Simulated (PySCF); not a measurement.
# C₅H₅F₃: runs on many settings

Which settings matter for C₅H₅F₃ (`CC1(C(F)(F)F)C=C1`), and how do bad ones show?

Programs: PySCF 2.14.0, with density-fitted response routines of our own. Each step states its level of theory. These are calculated values for one molecule in the gas phase, unless marked as measured. Atoms are numbered from 0 throughout.

## Step 1: The molecule as given

13 atoms, charge 0, multiplicity 1; geometry from: GFN2-xTB.

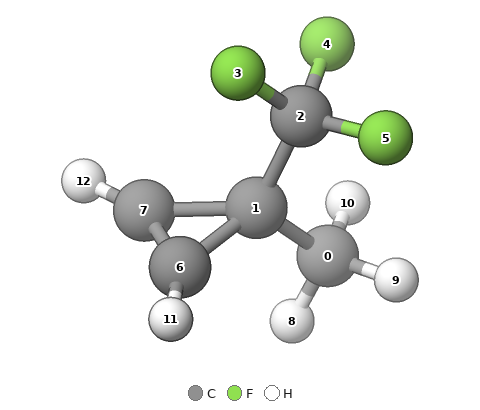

The starting geometry (carbon grey, fluorine green, hydrogen white), atoms numbered.

## Step 2: Nuclear shieldings: PBE0/pcSseg-1

What the job is given:

```
{"job": {"kind": "nmr", "xc": "PBE0", "basis": "pcSseg-1"}, "charge": 0, "multiplicity": 1}
C      1.462095    -0.274014    -0.034392
C     -0.046540    -0.131824    -0.052455
C     -0.508182     1.227956     0.429141
F     -1.844843     1.358192     0.409265
F     -0.019125     2.235335    -0.318287
F     -0.121758     1.487925     1.692394
C     -0.969550    -1.295824     0.167286
C     -0.912909    -0.845330    -1.050403
H      1.741495    -1.263290    -0.386736
H      1.844599    -0.139335     0.976245
H      1.922481     0.472567    -0.679784
H     -1.344908    -1.965475     0.899394
H     -1.207244    -0.866399    -2.069397
```

Method: GIAO PBE0/pcSseg-1 NMR shielding, non-relativistic, gas phase.

On the command line:

```console
$ OMP_NUM_THREADS=1 python probes_run.py task.json out
```

One launch serves the whole session: the jobs run in the order shown.

Output:

```text
coarse grid: 11792 points
cycle   1  E = -492.2362228320  dE =  1.364e+00  |g| = 8.799e-01  |ddm| = 3.242e+00
cycle   2  E = -492.1207286693  dE =  1.155e-01  |g| = 1.272e+00  |ddm| = 1.140e+00
cycle   3  E = -492.3696155103  dE = -2.489e-01  |g| = 7.195e-02  |ddm| = 6.903e-01
cycle   4  E = -492.3704712726  dE = -8.558e-04  |g| = 3.982e-02  |ddm| = 1.043e-01
cycle   5  E = -492.3708320598  dE = -3.608e-04  |g| = 7.109e-03  |ddm| = 4.305e-02
cycle   6  E = -492.3708423776  dE = -1.032e-05  |g| = 1.995e-03  |ddm| = 8.565e-03
cycle   7  E = -492.3708432289  dE = -8.513e-07  |g| = 4.678e-04  |ddm| = 2.281e-03
final grid: 117712 points
cycle   8  E = -492.4387966240  dE = -4.838e-05  |g| = 7.762e-03  |ddm| = 2.977e-02
cycle   9  E = -492.4387904126  dE =  6.211e-06  |g| = 1.009e-02  |ddm| = 1.602e-02
cycle  10  E = -492.4388099486  dE = -1.954e-05  |g| = 9.798e-04  |ddm| = 8.264e-03
cycle  11  E = -492.4388101286  dE = -1.800e-07  |g| = 2.318e-04  |ddm| = 8.921e-04
cycle  12  E = -492.4388101388  dE = -1.018e-08  |g| = 6.172e-05  |ddm| = 2.144e-04
cycle  13  E = -492.4388101395  dE = -7.213e-10  |g| = 2.185e-05  |ddm| = 7.117e-05
converged SCF energy = -492.4388101395

GIAO shielding tensors (ppm)
atom      isotropic    diamagn.    paramagn.     s11        s22        s33       span
  0 C      165.823     243.591     -77.767    140.755    165.421    191.295     50.540
  1 C      161.633     245.754     -84.120    117.373    124.025    243.503    126.130
  2 C       50.677     240.088    -189.411     44.039     48.064     59.929     15.889
  3 F      252.991     472.779    -219.788    162.797    279.849    316.326    153.529
  4 F      261.351     473.472    -212.121    166.790    267.867    349.396    182.606
  5 F      261.396     473.475    -212.079    166.889    267.751    349.549    182.660
  6 C       63.724     254.262    -190.539    -73.804     86.183    178.791    252.595
  7 C       63.654     254.287    -190.633    -73.922     86.103    178.781    252.703
  8 H       31.389      29.061       2.328     27.235     28.887     38.045     10.810
  9 H       29.686      28.349       1.337     25.310     28.335     35.412     10.102
 10 H       29.683      28.349       1.334     25.302     28.337     35.411     10.109
 11 H       24.416      32.488      -8.072     21.953     25.010     26.286      4.334
 12 H       24.412      32.490      -8.078     21.945     25.012     26.279      4.335
```

Run time: 26 s. Hardware: 1 thread of Intel Xeon at 2.70GHz, shared host; peak memory 0.74 GiB.

The references, computed at this level on geometries of the same kind, shield at (ppm): 1H TMS 31.72, 13C TMS 186.9, 19F CFCl3 170.9. Their shielding less the atom's gives the shift. The references are single molecules in the gas phase, so shifts against H2O, NH3, PH3, H3PO4 or CFCl3 are not on the usual liquid scales and can be off by tens of ppm. Atoms listed in one row are averaged.

```
      atoms                  environment  σ (ppm)  δ (ppm)  δ scaled to CDCl3
         C2                   CF3 carbon     50.7    136.2              131.1
     C6, C7                    alkene CH     63.7    123.2              118.4
         C1   three-membered-ring carbon    161.6     25.3               22.8
         C0                methyl carbon    165.8     21.1               18.7
   H11, H12     hydrogen on an alkene CH    24.41     7.30               6.99
H8, H9, H10  hydrogen on a methyl carbon    30.25     1.46               1.49
 F3, F4, F5      fluorine of a CF3 group    258.6    -87.6                  –
```

The scaled column applies a straight-line fit of computed shieldings to shifts measured in CDCl3, and one for carbons that bear F (root-mean-square error 0.16 ppm for H, 1.9 ppm for C).

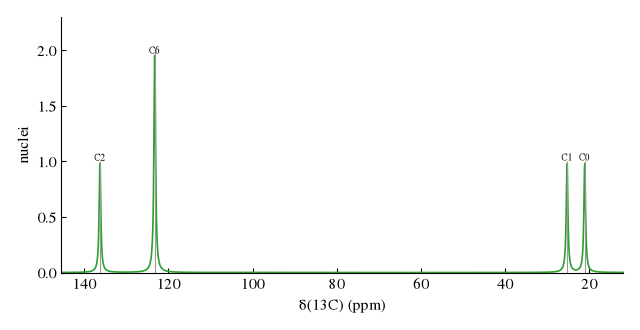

13C lines at the computed shifts, without couplings. Lines are broadened to a width of 0.46 ppm (Lorentzian).

The run also stored atomic charges by several schemes (e):

```
     atoms  Mulliken    IAO  Hirshfeld  ESP fit
        C0     -0.13  -0.44      -0.13    -0.46
        C1     -0.50  -0.02      -0.03     0.16
        C2      0.90   0.79       0.25     0.47
F3, F4, F5     -0.28  -0.29      -0.10    -0.19
    C6, C7      0.01  -0.14      -0.04    -0.23
```

ESP fit charges:

C0 -0.46; C1 0.16; C2 0.47; F3 -0.19; F4 -0.19; F5 -0.19; C6 -0.23; C7 -0.23; H8 0.16; H9 0.13; H10 0.13; H11 0.22; H12 0.22

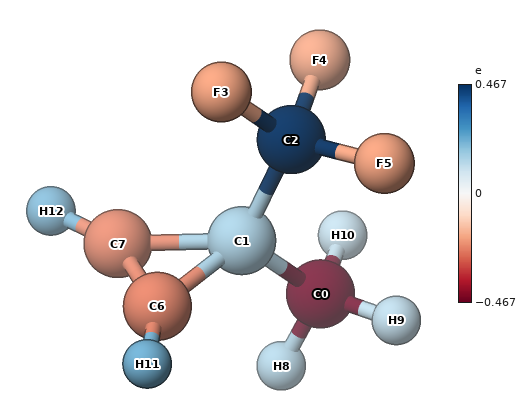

ESP fit charges, as colours on the atoms.

Mayer bond orders: C0–C1 1.00, C1–C2 0.92, C2–F3 1.01, C2–F4 1.00, C2–F5 1.00, C1–C6 0.96, C6–C7 1.67, C7–C1 0.96.

Ring of atoms C1, C6, C7: NICS(0) -31.5, NICS(1) -7.9, NICS(1)zz -18.4 ppm (means of both faces).

In rings of three or four atoms NICS is ruled by the nearby σ bonds, so it says little on aromaticity.

## Step 3: Ultraviolet spectrum: PBE0/def2-SVPD

Settings changed since step 2:

```diff
@@ -1,2 +1,2 @@
-{"job": {"kind": "nmr", "xc": "PBE0", "basis": "pcSseg-1"}, "charge": 0, "multiplicity": 1}
+{"job": {"kind": "uv", "xc": "PBE0", "basis": "def2-SVPD", "nstates": 6, "ntriplets": 2}, "charge": 0, "multiplicity": 1}
 C      1.462095    -0.274014    -0.034392
```

Level: TDDFT PBE0/def2-SVPD, vertical, gas phase, core orbitals frozen in the response.

Output:

```text
coarse grid: 11792 points
cycle   1  E = -491.9493316982  dE =  1.302e+00  |g| = 8.273e-01  |ddm| = 5.489e+00
cycle   2  E = -491.8453535648  dE =  1.040e-01  |g| = 1.179e+00  |ddm| = 2.004e+00
cycle   3  E = -492.0740130696  dE = -2.287e-01  |g| = 7.159e-02  |ddm| = 1.136e+00
cycle   4  E = -492.0748979404  dE = -8.849e-04  |g| = 3.606e-02  |ddm| = 1.642e-01
cycle   5  E = -492.0752025396  dE = -3.046e-04  |g| = 6.801e-03  |ddm| = 6.860e-02
cycle   6  E = -492.0752126103  dE = -1.007e-05  |g| = 1.792e-03  |ddm| = 2.029e-02
cycle   7  E = -492.0752133388  dE = -7.286e-07  |g| = 4.358e-04  |ddm| = 4.154e-03
final grid: 117712 points
cycle   8  E = -492.1438139631  dE = -3.968e-05  |g| = 7.985e-03  |ddm| = 1.074e-01
cycle   9  E = -492.1438063611  dE =  7.602e-06  |g| = 1.048e-02  |ddm| = 2.555e-02
cycle  10  E = -492.1438279803  dE = -2.162e-05  |g| = 9.329e-04  |ddm| = 1.243e-02
cycle  11  E = -492.1438281609  dE = -1.807e-07  |g| = 1.764e-04  |ddm| = 1.831e-03
cycle  12  E = -492.1438281672  dE = -6.297e-09  |g| = 5.841e-05  |ddm| = 3.642e-04
cycle  13  E = -492.1438281679  dE = -6.711e-10  |g| = 2.368e-05  |ddm| = 1.336e-04
converged SCF energy = -492.1438281679

Static polarisability (au): isotropic 57.426, principal 53.830 56.024 62.426

Singlet excitations
state   eV       nm        f      main configurations
  1   6.3456    195.4   0.00242   H-1->L 0.99
  2   6.6438    186.6   0.06279   H->L 0.95
  3   7.5965    163.2   0.00002   H-2->L 0.89
  4   7.8720    157.5   0.04598   H->L+1 0.94
  5   8.3271    148.9   0.00147   H->L+3 0.98
  6   8.3490    148.5   0.00887   H->L+2 0.93

Triplet excitations (Tamm-Dancoff, eV): 4.1969 5.8858
```

Wall time 40 s (1 thread of Intel Xeon at 2.70GHz, shared host); peak memory 0.86 GiB.

The orbitals next to the gap, with their largest atomic shares:

```
orbital      eV                        atoms
 HOMO−3  -11.14    C0 22 %, F3 20 %, C1 15 %
 HOMO−2  -10.24    C6 19 %, C7 19 %, C0 14 %
 HOMO−1   -8.83    C1 32 %, C7 17 %, C6 17 %
   HOMO   -8.14    C7 30 %, C6 30 %, C1 12 %
   LUMO   -0.67    C7 37 %, C6 36 %, H12 7 %
 LUMO+1    0.86    C0 20 %, C7 14 %, C6 14 %
 LUMO+2    1.38  H12 16 %, H11 16 %, C7 14 %
```

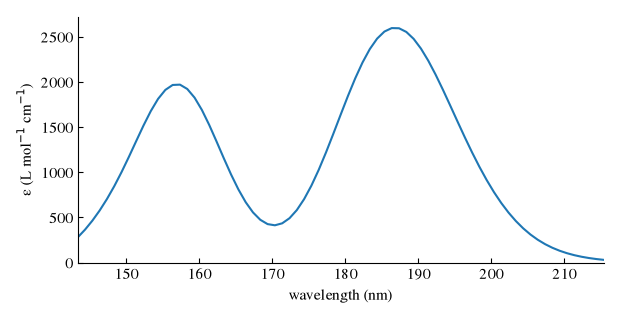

Absorption spectrum: each of the 6 states is a Gaussian band of 0.4 eV half-width at 1/e. Beyond the last state computed it falls off for lack of states.

Ground-state properties from the same run:

```
           property  computed
  dipole moment (D)      2.93
polarisability (Å³)      8.51
 HOMO–LUMO gap (eV)      7.47
      −ε(HOMO) (eV)      8.14
```

## Step 4: Shielding tensors: LC-wPBE/pcSseg-1

Settings changed since step 3:

```diff
@@ -1,2 +1,2 @@
-{"job": {"kind": "uv", "xc": "PBE0", "basis": "def2-SVPD", "nstates": 6, "ntriplets": 2}, "charge": 0, "multiplicity": 1}
+{"job": {"kind": "nmr", "xc": "LC-wPBE", "basis": "pcSseg-1", "pop": true, "scf": {"conv": 1e-15, "max_cycle": 89}, "gauge": [0, 0, 0]}, "charge": 0, "multiplicity": 1}
 C      1.462095    -0.274014    -0.034392
```

With the program's defaults for keys left out, this is: common gauge origin LC-wPBE/pcSseg-1 NMR shielding, non-relativistic, gas phase.

Output:

```text
final grid: 117712 points
cycle   1  E = -492.4920894631  dE =  1.735e+00  |g| = 9.881e-01  |ddm| = 3.173e+00
cycle   2  E = -492.5015314861  dE = -9.442e-03  |g| = 1.090e+00  |ddm| = 1.052e+00
cycle   3  E = -492.6684749979  dE = -1.669e-01  |g| = 5.508e-02  |ddm| = 5.301e-01
cycle   4  E = -492.6691226450  dE = -6.476e-04  |g| = 2.370e-02  |ddm| = 6.473e-02
cycle   5  E = -492.6692482789  dE = -1.256e-04  |g| = 5.306e-03  |ddm| = 3.069e-02
cycle   6  E = -492.6692557291  dE = -7.450e-06  |g| = 1.562e-03  |ddm| = 7.444e-03
cycle   7  E = -492.6692564653  dE = -7.362e-07  |g| = 5.808e-04  |ddm| = 2.980e-03
cycle   8  E = -492.6692565990  dE = -1.337e-07  |g| = 1.911e-04  |ddm| = 9.307e-04
cycle   9  E = -492.6692565457  dE =  5.330e-08  |g| = 5.568e-05  |ddm| = 2.472e-04
cycle  10  E = -492.6692565464  dE = -7.531e-10  |g| = 1.133e-05  |ddm| = 1.132e-04
cycle  11  E = -492.6692565465  dE = -3.274e-11  |g| = 5.531e-06  |ddm| = 1.915e-05
cycle  12  E = -492.6692565465  dE = -8.868e-12  |g| = 1.311e-06  |ddm| = 7.278e-06
cycle  13  E = -492.6692565465  dE =  6.821e-13  |g| = 3.021e-07  |ddm| = 2.328e-06
cycle  14  E = -492.6692565465  dE = -1.705e-12  |g| = 1.188e-07  |ddm| = 8.600e-07
cycle  15  E = -492.6692565465  dE = -1.137e-13  |g| = 4.788e-08  |ddm| = 3.403e-07
cycle  16  E = -492.6692565465  dE = -9.095e-13  |g| = 2.316e-08  |ddm| = 8.799e-08
cycle  17  E = -492.6692565465  dE =  1.478e-12  |g| = 1.162e-08  |ddm| = 6.564e-08
cycle  18  E = -492.6692565465  dE =  4.547e-13  |g| = 6.110e-09  |ddm| = 1.068e-08
cycle  19  E = -492.6692565465  dE =  1.251e-12  |g| = 5.242e-09  |ddm| = 5.771e-09
cycle  20  E = -492.6692565465  dE = -1.364e-12  |g| = 4.729e-09  |ddm| = 4.630e-09
cycle  21  E = -492.6692565465  dE =  2.160e-12  |g| = 3.402e-09  |ddm| = 2.042e-09
cycle  22  E = -492.6692565465  dE = -1.592e-12  |g| = 4.739e-09  |ddm| = 7.830e-09
cycle  23  E = -492.6692565465  dE = -1.023e-12  |g| = 4.923e-09  |ddm| = 8.182e-09
cycle  24  E = -492.6692565465  dE =  9.095e-13  |g| = 3.393e-09  |ddm| = 9.502e-09
cycle  25  E = -492.6692565465  dE =  2.274e-13  |g| = 2.730e-09  |ddm| = 4.711e-09
cycle  26  E = -492.6692565465  dE = -2.615e-12  |g| = 1.657e-09  |ddm| = 1.409e-09
cycle  27  E = -492.6692565465  dE =  2.956e-12  |g| = 1.356e-09  |ddm| = 7.740e-10
cycle  28  E = -492.6692565465  dE = -1.023e-12  |g| = 1.218e-09  |ddm| = 6.427e-10
cycle  29  E = -492.6692565465  dE = -1.478e-12  |g| = 1.230e-09  |ddm| = 5.811e-10
cycle  30  E = -492.6692565465  dE =  1.137e-12  |g| = 1.137e-09  |ddm| = 4.996e-10
cycle  31  E = -492.6692565465  dE =  1.023e-12  |g| = 9.935e-10  |ddm| = 6.186e-10
cycle  32  E = -492.6692565465  dE = -1.137e-12  |g| = 8.134e-10  |ddm| = 1.076e-09
cycle  33  E = -492.6692565465  dE =  2.956e-12  |g| = 5.853e-10  |ddm| = 5.722e-10
cycle  34  E = -492.6692565465  dE = -3.183e-12  |g| = 5.292e-10  |ddm| = 3.308e-10
cycle  35  E = -492.6692565465  dE =  3.638e-12  |g| = 4.940e-10  |ddm| = 2.559e-10
cycle  36  E = -492.6692565465  dE = -1.819e-12  |g| = 4.427e-10  |ddm| = 2.335e-10
cycle  37  E = -492.6692565465  dE = -2.274e-13  |g| = 3.758e-10  |ddm| = 2.179e-10
cycle  38  E = -492.6692565465  dE =  1.478e-12  |g| = 3.066e-10  |ddm| = 2.149e-10
cycle  39  E = -492.6692565465  dE = -2.274e-12  |g| = 2.592e-10  |ddm| = 2.128e-10
cycle  40  E = -492.6692565465  dE = -2.274e-13  |g| = 2.264e-10  |ddm| = 1.915e-10
cycle  41  E = -492.6692565465  dE =  0.000e+00  |g| = 2.136e-10  |ddm| = 1.376e-10
converged SCF energy = -492.6692565465

GIAO shielding tensors (ppm)
atom      isotropic    diamagn.    paramagn.     s11        s22        s33       span
  0 C      191.915     390.520    -198.605    175.966    183.726    216.052     40.087
  1 C      218.674     535.519    -316.845    168.926    198.760    288.336    119.410
  2 C      124.785     569.227    -444.442    119.827    122.795    131.734     11.907
  3 F      260.565     517.077    -256.512    150.418    272.343    358.934    208.515
  4 F      278.296     526.415    -248.119    176.910    265.743    392.236    215.326
  5 F      278.510     526.576    -248.066    177.234    265.771    392.524    215.290
  6 C       82.102     378.295    -296.193    -55.455    106.505    195.256    250.711
  7 C       82.004     378.146    -296.142    -55.586    106.401    195.196    250.782
  8 H       38.191      49.322     -11.131     27.410     36.607     50.556     23.146
  9 H       40.606      71.512     -30.907     24.923     36.713     60.181     35.258
 10 H       40.568      71.303     -30.736     24.869     36.662     60.172     35.303
 11 H       22.541       3.126      19.415     12.931     16.765     37.927     24.996
 12 H       22.500       2.920      19.580     12.870     16.713     37.916     25.046
```

Run time: 85 s. Hardware: 1 thread of Intel Xeon at 2.70GHz, shared host; peak memory 0.72 GiB.

The run ended normally, but its values are not to be used for the molecule: a common gauge origin replaces GIAOs, so the shieldings depend on where the origin lies. Its shieldings differ from those of step 2 (PBE0/pcSseg-1) by up to 74 ppm (C2).

## Step 5: Ultraviolet spectrum: wB97X/def2-SVPD

Settings changed since step 4:

```diff
@@ -1,2 +1,2 @@
-{"job": {"kind": "nmr", "xc": "LC-wPBE", "basis": "pcSseg-1", "pop": true, "scf": {"conv": 1e-15, "max_cycle": 89}, "gauge": [0, 0, 0]}, "charge": 0, "multiplicity": 1}
+{"job": {"kind": "uv", "xc": "wB97X", "basis": "def2-SVPD", "nstates": 25, "ntriplets": 5, "tda": true, "scf": {"max_cycle": 59}}, "charge": 0, "multiplicity": 2}
 C      1.462095    -0.274014    -0.034392
```

Level: wB97X/def2-SVPD.

Output:

```text
RuntimeError: Electron number 62 and spin 1 are not consistent
Note mol.spin = 2S = Nalpha - Nbeta, not 2S+1
```

Hardware: 1 thread of Intel Xeon at 2.70GHz, shared host.

**What went wrong.** Charge and multiplicity don't fit the number of electrons: an even count needs an odd multiplicity, and the reverse. Cure: mend the charge or the multiplicity.

(Continued in part 2 of 2.)
